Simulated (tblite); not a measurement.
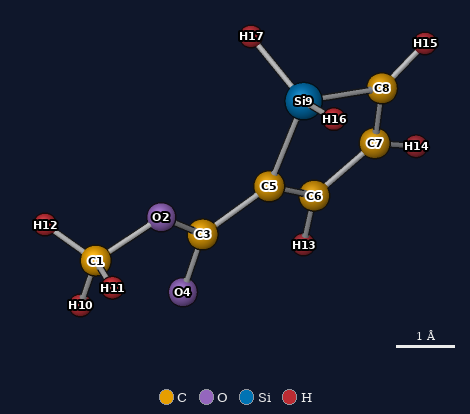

The starting structure (ball-and-stick view, seen at a tilt; atoms are numbered from 1 in the order of the input). Bond lengths as drawn: C–C 1.31 to 1.47 Å, C–H 1.08 to 1.12 Å, C–O 1.27 to 1.43 Å, C–Si 1.84 to 1.86 Å and H–Si 1.45 to 1.46 Å.

# Geometry relaxation of C$_{6}$H$_{8}$O$_{2}$Si (part 1 of 4)

The run: geometry relaxation of C$_{6}$H$_{8}$O$_{2}$Si. Method and program: GFN2-xTB geometry optimisation, gas phase (tblite 0.8.0).

It belongs to a series of runs on one base structure; here: H on C replaced by COOCH3.

## Input file
```
{"job": {"kind": "relax", "xc": "GFN2-xTB", "basis": "xTB"}, "charge": 0, "multiplicity": 1}
C      3.198600    -0.937200     0.363100
O      1.797700    -0.646600     0.455000
C      1.088200    -0.021500    -0.514500
O      1.683700     0.336300    -1.572900
C     -0.349800     0.232600    -0.322900
C     -1.163900     0.819700    -1.171100
C     -2.502300     0.965100    -0.791400
C     -2.846900     0.501200     0.387000
Si    -1.329300    -0.234600     1.164300
H      3.581000    -0.678800    -0.644600
H      3.699300    -0.321200     1.127400
H      3.424600    -1.988600     0.551200
H     -0.767900     1.188800    -2.142200
H     -3.269900     1.449800    -1.440500
H     -3.828700     0.527600     0.830700
H     -0.936100     0.481300     2.372000
H     -1.485300    -1.661900     1.339500
```

The first line tells a small driver script what to run in tblite; the rest is the geometry in Å.

Hardware: 1 CPU thread, shared host.

Launch command:
```bash
OMP_NUM_THREADS=1 python <driver script> task.json out
```

## The program's output
```
step      E/eV     max force
  0    -726.99743    4.195
  1    -727.23718    4.161
  2    -727.37902    1.371
  3    -727.41056    0.654
  4    -727.44066    0.416
  5    -727.47513    0.429
  6    -727.48758    0.331
  7    -727.50416    0.241
  8    -727.51236    0.234
  9    -727.51853    0.179
 10    -727.52342    0.150
 11    -727.52719    0.141
 12    -727.52984    0.122
 13    -727.53192    0.112
 14    -727.53371    0.126
 15    -727.53535    0.094
 16    -727.53658    0.066
 17    -727.53729    0.056
 18    -727.53763    0.038
 19    -727.53786    0.048
 20    -727.53809    0.046
 21    -727.53836    0.050
 22    -727.53861    0.049
 23    -727.53885    0.038
 24    -727.53913    0.047
 25    -727.53950    0.064
 26    -727.53992    0.067
 27    -727.54027    0.054
 28    -727.54054    0.061
 29    -727.54081    0.059
 30    -727.54118    0.053
 31    -727.54163    0.055
 32    -727.54207    0.054
 33    -727.54248    0.055
 34    -727.54294    0.055
 35    -727.54348    0.066
 36    -727.54392    0.052
 37    -727.54413    0.025
 38    -727.54421    0.023
 39    -727.54428    0.020
 40    -727.54434    0.016
 41    -727.54440    0.017
 42    -727.54444    0.016
 43    -727.54447    0.014
 44    -727.54451    0.014
 45    -727.54454    0.012
 46    -727.54455    0.007
```

## Trajectory as extended XYZ (Å, eV, eV/Å), 47 frames, from step=0 to step=46
```
17
Properties=species:S:1:pos:R:3:forces:R:3 step=0 energy=-726.99743
C     3.1986   -0.9372    0.3631   -0.0130   0.8270  -0.5920
O     1.7977   -0.6466    0.4550   -1.0250  -0.3000   0.4690
C     1.0882   -0.0215   -0.5145    2.3110   1.0170  -3.3500
O     1.6837    0.3363   -1.5729   -1.5590  -0.8210   2.4910
C    -0.3498    0.2326   -0.3229    2.4880  -1.3270   1.5260
C    -1.1639    0.8197   -1.1711    1.2980   1.1500  -2.9880
C    -2.5023    0.9651   -0.7914   -2.4820   1.3220  -1.5940
C    -2.8469    0.5012    0.3870   -0.6650  -0.6050   1.6620
Si   -1.3293   -0.2346    1.1643    0.0800  -0.5160   1.5030
H     3.5810   -0.6788   -0.6446   -0.2480   0.0330   0.4120
H     3.6993   -0.3212    1.1274   -0.0910  -0.1640  -0.2830
H     3.4246   -1.9886    0.5512   -0.4970   0.0460   0.0560
H    -0.7679    1.1888   -2.1422   -0.4970  -0.1880   0.5890
H    -3.2699    1.4498   -1.4405    0.8730  -0.3140   0.2290
H    -3.8287    0.5276    0.8307   -0.0510   0.1440  -0.2660
H    -0.9361    0.4813    2.3720    0.0500   0.0100   0.0720
H    -1.4853   -1.6619    1.3395    0.0290  -0.3160   0.0660
17
Properties=species:S:1:pos:R:3:forces:R:3 step=1 energy=-727.23718
C     3.1984   -0.9253    0.3546   -0.4370   0.1410   0.1210
O     1.7831   -0.6509    0.4617   -0.1610  -0.1770  -0.0590
C     1.1212   -0.0069   -0.5624   -1.4870  -1.1290   3.0930
O     1.6615    0.3245   -1.5374    2.0140   1.1470  -3.4560
C    -0.3143    0.2136   -0.3011   -0.3310   0.4760  -0.8850
C    -1.1453    0.8362   -1.2138    0.4340  -0.9030   1.8020
C    -2.5378    0.9840   -0.8142    0.5290  -0.6610   1.1440
C    -2.8564    0.4925    0.4107    0.5900   0.3570  -1.0470
Si   -1.3281   -0.2420    1.1858    0.1420  -0.2360   0.5570
H     3.5775   -0.6783   -0.6387   -0.1580   0.1570   0.0160
H     3.6980   -0.3236    1.1233   -0.0340  -0.0410  -0.2130
H     3.4175   -1.9879    0.5519   -0.4700   0.3270  -0.0360
H    -0.7750    1.1861   -2.1338    0.2080   0.3660  -0.9200
H    -3.2575    1.4453   -1.4372   -0.3510   0.3760  -0.6320
H    -3.8294    0.5296    0.8269   -0.6020   0.1080   0.0870
H    -0.9354    0.4815    2.3731    0.1070   0.1150   0.3130
H    -1.4849   -1.6664    1.3404    0.0080  -0.4220   0.1150
17
Properties=species:S:1:pos:R:3:forces:R:3 step=2 energy=-727.37902
C     3.1945   -0.9229    0.3549   -0.3680   0.0940   0.0330
O     1.7802   -0.6528    0.4619   -0.2110  -0.1500  -0.0110
C     1.1111   -0.0156   -0.5394    0.8970   0.2320  -1.0100
O     1.6773    0.3337   -1.5648   -0.2270  -0.2230   0.5890
C    -0.3138    0.2160   -0.3069   -0.1250   0.0760  -0.1280
C    -1.1396    0.8297   -1.2019    0.2070  -0.2870   0.5950
C    -2.5365    0.9799   -0.8062    0.4440  -0.2080   0.2180
C    -2.8521    0.4949    0.4037    0.0760   0.0460  -0.1140
Si   -1.3268   -0.2448    1.1929    0.1310  -0.1740   0.3220
H     3.5758   -0.6769   -0.6380   -0.1840   0.1630   0.0100
H     3.6975   -0.3242    1.1210   -0.0450   0.0040  -0.1610
H     3.4126   -1.9850    0.5517   -0.4630   0.2950  -0.0280
H    -0.7738    1.1891   -2.1412    0.0050   0.1400  -0.3410
H    -3.2594    1.4483   -1.4425   -0.0340   0.1750  -0.3640
H    -3.8349    0.5308    0.8273   -0.2340   0.0920  -0.0660
H    -0.9344    0.4825    2.3760    0.1170   0.1210   0.3380
H    -1.4848   -1.6707    1.3415    0.0150  -0.3970   0.1190
17
Properties=species:S:1:pos:R:3:forces:R:3 step=3 energy=-727.41056
C     3.1886   -0.9212    0.3554   -0.2830   0.1050  -0.0060
O     1.7768   -0.6553    0.4617   -0.1860  -0.0730  -0.1090
C     1.1208   -0.0145   -0.5475    0.1590   0.0450  -0.2520
O     1.6779    0.3328   -1.5632    0.1950  -0.0170  -0.0480
C    -0.3155    0.2177   -0.3100    0.4450  -0.2940   0.3790
C    -1.1356    0.8243   -1.1910    0.1090   0.2000  -0.4120
C    -2.5301    0.9762   -0.8014    0.0410   0.1460  -0.3270
C    -2.8500    0.4961    0.4004   -0.1460  -0.1370   0.3920
Si   -1.3247   -0.2478    1.1987    0.1090  -0.1440   0.2140
H     3.5729   -0.6743   -0.6377   -0.2100   0.1470   0.0350
H     3.6968   -0.3242    1.1184   -0.0540   0.0300  -0.1240
H     3.4053   -1.9803    0.5513   -0.4220   0.2000  -0.0140
H    -0.7734    1.1917   -2.1475   -0.1430  -0.0370   0.1120
H    -3.2603    1.4513   -1.4486    0.2810  -0.0240  -0.0990
H    -3.8393    0.5323    0.8266   -0.0290   0.0850  -0.1570
H    -0.9326    0.4844    2.3811    0.1070   0.0940   0.3020
H    -1.4845   -1.6769    1.3434    0.0250  -0.3260   0.1160
17
Properties=species:S:1:pos:R:3:forces:R:3 step=4 energy=-727.44066
C     3.1799   -0.9178    0.3555   -0.1860   0.0940  -0.0330
O     1.7709   -0.6584    0.4601   -0.0970  -0.0100  -0.1570
C     1.1286   -0.0141   -0.5544   -0.1840  -0.0330   0.0740
O     1.6833    0.3330   -1.5663    0.3340   0.0500  -0.2430
C    -0.3084    0.2138   -0.3061    0.2610  -0.1620   0.1950
C    -1.1302    0.8236   -1.1901    0.1140   0.1240  -0.2830
C    -2.5261    0.9760   -0.8030   -0.0380   0.0510  -0.0660
C    -2.8507    0.4947    0.4043    0.0240  -0.0460   0.1020
Si   -1.3214   -0.2525    1.2073    0.0730  -0.0970   0.0860
H     3.5674   -0.6702   -0.6368   -0.2280   0.1330   0.0290
H     3.6954   -0.3239    1.1143   -0.0740   0.0680  -0.0720
H     3.3931   -1.9738    0.5508   -0.3620   0.0830  -0.0010
H    -0.7755    1.1931   -2.1504   -0.1130  -0.0710   0.1790
H    -3.2564    1.4531   -1.4547    0.3510  -0.0810  -0.0130
H    -3.8433    0.5348    0.8235    0.0010   0.0740  -0.1490
H    -0.9296    0.4872    2.3897    0.0860   0.0450   0.2390
H    -1.4840   -1.6868    1.3466    0.0390  -0.2210   0.1130
17
Properties=species:S:1:pos:R:3:forces:R:3 step=5 energy=-727.47513
C     3.1611   -0.9096    0.3545    0.0140   0.0290  -0.0320
O     1.7590   -0.6637    0.4537   -0.0080   0.1060  -0.1590
C     1.1387   -0.0135   -0.5662   -0.3810  -0.0440   0.1930
O     1.6990    0.3339   -1.5749    0.2620   0.0350  -0.1500
C    -0.2946    0.2066   -0.2994   -0.1130   0.0840  -0.1440
C    -1.1169    0.8222   -1.1893   -0.0680  -0.0430   0.1000
C    -2.5199    0.9743   -0.8018    0.1220   0.0000  -0.0160
C    -2.8483    0.4932    0.4076    0.0710  -0.0310   0.0280
Si   -1.3144   -0.2628    1.2238    0.0320  -0.0010  -0.0970
H     3.5524   -0.6600   -0.6345   -0.2240   0.1080  -0.0390
H     3.6911   -0.3216    1.1059   -0.1230   0.1260   0.0170
H     3.3639   -1.9614    0.5500   -0.2270  -0.1070   0.0140
H    -0.7807    1.1943   -2.1529   -0.0040  -0.0830   0.1720
H    -3.2419    1.4546   -1.4658    0.3810  -0.1390   0.1040
H    -3.8509    0.5408    0.8153    0.1720   0.0390  -0.1650
H    -0.9226    0.4927    2.4094    0.0290  -0.0800   0.0680
H    -1.4820   -1.7082    1.3548    0.0650  -0.0010   0.1050
17
Properties=species:S:1:pos:R:3:forces:R:3 step=6 energy=-727.48758
C     3.1539   -0.9060    0.3537    0.0500  -0.0040  -0.0290
O     1.7541   -0.6642    0.4488   -0.0250   0.1210  -0.0750
C     1.1387   -0.0131   -0.5707   -0.2490   0.0050   0.0540
O     1.7077    0.3340   -1.5780    0.0970  -0.0010   0.0070
C    -0.2915    0.2052   -0.2991   -0.1280   0.0630  -0.1040
C    -1.1132    0.8208   -1.1867   -0.1210  -0.0050   0.0290
C    -2.5144    0.9738   -0.8024    0.0910  -0.1070   0.2320
C    -2.8467    0.4919    0.4103    0.1960   0.0310  -0.1740
Si   -1.3110   -0.2668    1.2288    0.0260   0.0270  -0.1080
H     3.5430   -0.6542   -0.6344   -0.1900   0.0890  -0.0750
H     3.6873   -0.3186    1.1028   -0.1400   0.1280   0.0410
H     3.3487   -1.9581    0.5498   -0.1630  -0.1340   0.0110
H    -0.7827    1.1936   -2.1515    0.0320  -0.0840   0.1630
H    -3.2304    1.4532   -1.4688    0.3050  -0.1050   0.0760
H    -3.8510    0.5438    0.8093    0.1390   0.0270  -0.1230
H    -0.9194    0.4935    2.4183    0.0040  -0.1360  -0.0190
H    -1.4801   -1.7167    1.3597    0.0770   0.0860   0.0950
17
Properties=species:S:1:pos:R:3:forces:R:3 step=7 energy=-727.50416
C     3.1440   -0.9011    0.3521    0.0230  -0.0440  -0.0150
O     1.7457   -0.6623    0.4406   -0.0480   0.1020   0.0960
C     1.1355   -0.0117   -0.5785    0.0180   0.0400  -0.0720
O     1.7211    0.3334   -1.5804   -0.1430  -0.0080   0.1240
C    -0.2884    0.2034   -0.2993   -0.1860   0.0770  -0.1330
C    -1.1111    0.8197   -1.1844   -0.0140  -0.0820   0.1210
C    -2.5042    0.9704   -0.7977    0.0470  -0.0340   0.0840
C    -2.8400    0.4905    0.4105    0.1430  -0.0420   0.0040
Si   -1.3052   -0.2722    1.2340    0.0410   0.0380  -0.0710
H     3.5250   -0.6436   -0.6361   -0.1150   0.0430  -0.1110
H     3.6786   -0.3115    1.0991   -0.1560   0.0940   0.0510
H     3.3226   -1.9558    0.5498   -0.0600  -0.1060  -0.0050
H    -0.7850    1.1907   -2.1457    0.0950  -0.0280   0.0180
H    -3.2071    1.4491   -1.4719    0.1510  -0.0470   0.0410
H    -3.8482    0.5488    0.7979    0.1420   0.0030  -0.0730
H    -0.9146    0.4916    2.4309   -0.0270  -0.1990  -0.1330
H    -1.4756   -1.7273    1.3692    0.0890   0.1910   0.0750
17
Properties=species:S:1:pos:R:3:forces:R:3 step=8 energy=-727.51236
C     3.1409   -0.9001    0.3511   -0.0470  -0.0310  -0.0060
O     1.7417   -0.6589    0.4384   -0.0590   0.0690   0.1580
C     1.1320   -0.0107   -0.5814    0.1120   0.0410  -0.0700
O     1.7249    0.3333   -1.5798   -0.2100   0.0090   0.1000
C    -0.2909    0.2041   -0.3018    0.0110  -0.0500   0.0270
C    -1.1113    0.8182   -1.1821   -0.0090   0.0020  -0.0500
C    -2.4989    0.9691   -0.7957    0.0260  -0.0720   0.1570
C    -2.8350    0.4886    0.4120    0.1340  -0.0170  -0.0430
Si   -1.3021   -0.2733    1.2337    0.0560   0.0180  -0.0250
H     3.5149   -0.6382   -0.6391   -0.0790   0.0080  -0.0840
H     3.6717   -0.3063    1.0989   -0.1470   0.0430   0.0230
H     3.3105   -1.9576    0.5498   -0.0200  -0.0350  -0.0200
H    -0.7842    1.1883   -2.1416    0.1040  -0.0030  -0.0410
H    -3.1931    1.4456   -1.4714   -0.0030   0.0320  -0.0430
H    -3.8430    0.5509    0.7912    0.0630  -0.0080  -0.0090
H    -0.9131    0.4866    2.4333   -0.0210  -0.1880  -0.1380
H    -1.4719   -1.7275    1.3747    0.0890   0.1820   0.0630
17
Properties=species:S:1:pos:R:3:forces:R:3 step=9 energy=-727.51853
C     3.1382   -0.9001    0.3502   -0.1020  -0.0010   0.0010
O     1.7383   -0.6549    0.4397   -0.0380   0.0370   0.1480
C     1.1298   -0.0097   -0.5827    0.1000   0.0150   0.0180
O     1.7242    0.3338   -1.5788   -0.1750   0.0340   0.0120
C    -0.2922    0.2036   -0.3030    0.0760  -0.0670   0.0400
C    -1.1123    0.8175   -1.1820    0.0940  -0.0150  -0.0500
C    -2.4948    0.9671   -0.7918    0.0000   0.0070  -0.0230
C    -2.8292    0.4868    0.4126    0.0360  -0.0380   0.0610
Si   -1.2990   -0.2735    1.2322    0.0690  -0.0060  -0.0040
H     3.5064   -0.6346   -0.6428   -0.0650  -0.0240  -0.0270
H     3.6640   -0.3018    1.0994   -0.1220  -0.0080  -0.0100
H     3.3023   -1.9600    0.5494    0.0010   0.0330  -0.0320
H    -0.7816    1.1864   -2.1390    0.0970   0.0210  -0.0930
H    -3.1832    1.4436   -1.4713   -0.0740   0.0540  -0.0480
H    -3.8377    0.5521    0.7864    0.0230  -0.0190   0.0370
H    -0.9127    0.4792    2.4320    0.0020  -0.1390  -0.0860
H    -1.4675   -1.7235    1.3797    0.0800   0.1170   0.0560
17
Properties=species:S:1:pos:R:3:forces:R:3 step=10 energy=-727.52342
C     3.1346   -0.9002    0.3496   -0.1150   0.0230   0.0090
O     1.7353   -0.6509    0.4436   -0.0170   0.0210   0.0810
C     1.1291   -0.0089   -0.5821    0.0240  -0.0040   0.0930
O     1.7203    0.3351   -1.5784   -0.0920   0.0380  -0.0490
C    -0.2924    0.2024   -0.3039    0.1180  -0.0740   0.0570
C    -1.1109    0.8163   -1.1823    0.0960   0.0090  -0.0870
C    -2.4921    0.9660   -0.7898    0.0150   0.0220  -0.0840
C    -2.8242    0.4847    0.4143   -0.0200  -0.0040   0.0210
Si   -1.2954   -0.2735    1.2306    0.0630  -0.0180  -0.0180
H     3.4988   -0.6325   -0.6462   -0.0670  -0.0430   0.0280
H     3.6557   -0.2986    1.0997   -0.0810  -0.0410  -0.0300
H     3.2968   -1.9615    0.5485    0.0070   0.0760  -0.0380
H    -0.7775    1.1854   -2.1389    0.0790   0.0180  -0.0810
H    -3.1774    1.4429   -1.4716   -0.1040   0.0560  -0.0340
H    -3.8329    0.5524    0.7837   -0.0110  -0.0290   0.0750
H    -0.9124    0.4707    2.4289    0.0370  -0.0690   0.0030
H    -1.4626   -1.7177    1.3845    0.0680   0.0180   0.0540
17
Properties=species:S:1:pos:R:3:forces:R:3 step=11 energy=-727.52719
C     3.1291   -0.8996    0.3492   -0.0820   0.0300   0.0140
O     1.7322   -0.6474    0.4481   -0.0050   0.0130   0.0140
C     1.1294   -0.0082   -0.5805   -0.0430  -0.0060   0.1040
O     1.7158    0.3368   -1.5788   -0.0170   0.0200  -0.0510
C    -0.2905    0.2002   -0.3038    0.0540  -0.0190   0.0070
C    -1.1077    0.8152   -1.1837    0.0810   0.0040  -0.0600
C    -2.4891    0.9651   -0.7891    0.0160   0.0400  -0.1340
C    -2.8201    0.4831    0.4153   -0.0470   0.0240  -0.0250
Si   -1.2911   -0.2742    1.2293    0.0320  -0.0130  -0.0400
H     3.4908   -0.6314   -0.6482   -0.0690  -0.0470   0.0550
H     3.6473   -0.2967    1.0992   -0.0320  -0.0450  -0.0240
H     3.2914   -1.9610    0.5470    0.0110   0.0750  -0.0330
H    -0.7727    1.1849   -2.1405    0.0640   0.0050  -0.0490
H    -3.1741    1.4434   -1.4729   -0.0800   0.0300   0.0100
H    -3.8294    0.5523    0.7827   -0.0070  -0.0350   0.0870
H    -0.9112    0.4627    2.4271    0.0660  -0.0100   0.0740
H    -1.4571   -1.7134    1.3897    0.0570  -0.0670   0.0510
17
Properties=species:S:1:pos:R:3:forces:R:3 step=12 energy=-727.52984
C     3.1233   -0.8985    0.3491   -0.0320   0.0210   0.0170
O     1.7294   -0.6447    0.4515   -0.0130   0.0110  -0.0230
C     1.1297   -0.0075   -0.5786   -0.0720   0.0060   0.0580
O     1.7121    0.3381   -1.5794    0.0270  -0.0060  -0.0130
C    -0.2882    0.1984   -0.3037   -0.0170   0.0280  -0.0280
C    -1.1036    0.8143   -1.1853    0.0180   0.0140  -0.0470
C    -2.4865    0.9649   -0.7906    0.0150   0.0260  -0.1040
C    -2.8177    0.4827    0.4151   -0.0300   0.0440  -0.0810
Si   -1.2873   -0.2751    1.2281   -0.0080  -0.0020  -0.0350
H     3.4834   -0.6311   -0.6487   -0.0620  -0.0350   0.0450
H     3.6407   -0.2960    1.0983    0.0120  -0.0280  -0.0010
H     3.2871   -1.9590    0.5453    0.0120   0.0410  -0.0200
H    -0.7681    1.1847   -2.1428    0.0570  -0.0090  -0.0140
H    -3.1730    1.4445   -1.4740   -0.0480   0.0100   0.0330
H    -3.8274    0.5517    0.7835    0.0160  -0.0340   0.0750
H    -0.9089    0.4568    2.4277    0.0750   0.0130   0.0930
H    -1.4521   -1.7121    1.3946    0.0510  -0.1010   0.0450
17
Properties=species:S:1:pos:R:3:forces:R:3 step=13 energy=-727.53192
C     3.1180   -0.8972    0.3494    0.0090   0.0080   0.0200
O     1.7267   -0.6426    0.4539   -0.0290   0.0070  -0.0270
C     1.1293   -0.0066   -0.5769   -0.0630   0.0170  -0.0070
O     1.7096    0.3388   -1.5797    0.0450  -0.0260   0.0290
C    -0.2868    0.1974   -0.3041   -0.0800   0.0620  -0.0490
C    -1.1000    0.8139   -1.1876   -0.0330   0.0180  -0.0290
C    -2.4842    0.9651   -0.7934   -0.0060   0.0140  -0.0570
C    -2.8162    0.4831    0.4133    0.0020   0.0370  -0.0910
Si   -1.2845   -0.2760    1.2269   -0.0420   0.0040  -0.0040
H     3.4764   -0.6315   -0.6483   -0.0460  -0.0140   0.0150
H     3.6358   -0.2961    1.0975    0.0430  -0.0040   0.0240
H     3.2838   -1.9565    0.5436    0.0100  -0.0030  -0.0040
H    -0.7634    1.1845   -2.1450    0.0530  -0.0150   0.0020
H    -3.1731    1.4457   -1.4744   -0.0230   0.0020   0.0310
H    -3.8256    0.5506    0.7855    0.0440  -0.0270   0.0460
H    -0.9056    0.4525    2.4301    0.0680   0.0090   0.0680
H    -1.4472   -1.7133    1.3993    0.0490  -0.0880   0.0340
17
Properties=species:S:1:pos:R:3:forces:R:3 step=14 energy=-727.53371
C     3.1136   -0.8959    0.3501    0.0270  -0.0040   0.0220
O     1.7238   -0.6407    0.4556   -0.0410  -0.0010  -0.0120
C     1.1279   -0.0056   -0.5756   -0.0350   0.0210  -0.0550
O     1.7081    0.3390   -1.5793    0.0470  -0.0330   0.0500
C    -0.2869    0.1976   -0.3051   -0.0990   0.0660  -0.0400
C    -1.0978    0.8141   -1.1904   -0.0690   0.0240  -0.0220
C    -2.4824    0.9657   -0.7971   -0.0300   0.0020  -0.0050
C    -2.8150    0.4842    0.4102    0.0310   0.0120  -0.0640
Si   -1.2831   -0.2767    1.2259   -0.0580   0.0020   0.0330
H     3.4697   -0.6322   -0.6478   -0.0260   0.0080  -0.0160
H     3.6325   -0.2962    1.0973    0.0580   0.0140   0.0370
H     3.2814   -1.9545    0.5421    0.0030  -0.0360   0.0120
H    -0.7582    1.1840   -2.1469    0.0460  -0.0130   0.0000
H    -3.1740    1.4468   -1.4743   -0.0160   0.0090   0.0050
H    -3.8231    0.5491    0.7882    0.0610  -0.0150   0.0120
H    -0.9015    0.4489    2.4332    0.0520  -0.0080   0.0230
H    -1.4420   -1.7158    1.4040    0.0480  -0.0480   0.0200
```

Timing: the GFN2-xTB geometry optimisation behind this (17 atoms in its input) took 1.1 s of wall time on one thread of Intel Xeon at 2.5 GHz, with a peak memory of 0.18 GiB. The machine was shared, so the time is rough.
